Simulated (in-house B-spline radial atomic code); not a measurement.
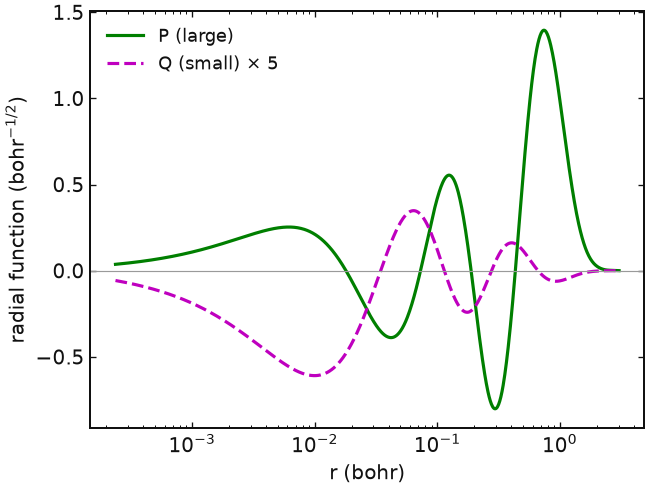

System: Po¹⁶⁺ (Z = 84, 68 electrons), configuration [Xe] 4f14. Computed with an in-house B-spline radial code: Dirac-Hartree-Fock, average of configuration, Fermi nucleus, basis-set limit.

The plot shows the large and small radial components of one occupied spinor.

> Which spinor (n, l, j) is it?

It is 5s1/2. The spinor has κ = −1: the large component has l = 0 and 4 radial nodes (r = 0.0180, 0.0729, 0.189 and 0.432 bohr), the small one has l = 1. The small component carries 0.086 % of the norm; ⟨r⟩ = 0.775 bohr and the eigenvalue is −494.2 eV. The nodes of P give n − l − 1 and its extent picks the shell; Q has as many nodes as P for κ < 0 and one more for κ > 0.

Cost: a run of the calculation behind this needed 1.4 s on one thread (processor not recorded).
